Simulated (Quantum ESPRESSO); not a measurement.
# Band structure of MoSi₂N₄, 1 layer, rectangular cell

MoSi₂N₄, 1 layer, rectangular cell, with a = 2.901 Å and b = 5.025 Å in the plane. The bands below were taken from a PBE calculation by Quantum ESPRESSO. Dots are the computed points. Zero is the top of the valence band.

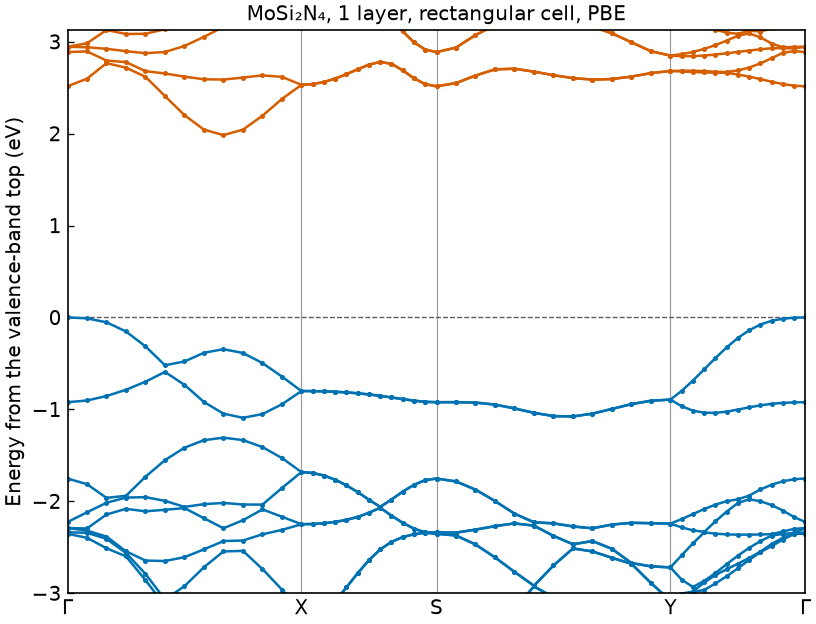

Along this path the valence-band top lies at Γ and the conduction-band bottom between X and Γ (about 33 % of the way from X). That makes an indirect gap of 1.98 eV. Vertical transitions start at 2.33 eV, between X and Γ (about 33 % of the way from X). The uppermost set of filled bands, two in number, spans 1.1 eV on these lines. PBE as a rule gives too small a gap, so the measured one is probably larger. The run leaves out spin–orbit coupling, which splits some of these bands by up to a few tenths of an eV.

Measured cost of this study's runs, whether or not they are used above (Quantum ESPRESSO's pw.x, PBE, Si2MoN4, 14 atoms, cutoff 40 Ry), all on 4 MPI ranks of Arm Neoverse V1, shared host:

| run | k-mesh | wall time |
| --- | --- | --- |
| SCF | 12×8×1 | 2.8 min |
| bands at fixed density | – | 2.4 min |

Each time is that of one step. Some steps read the files of earlier runs, which need not all be listed here.

[This study's Quantum ESPRESSO runs used version 7.5.]
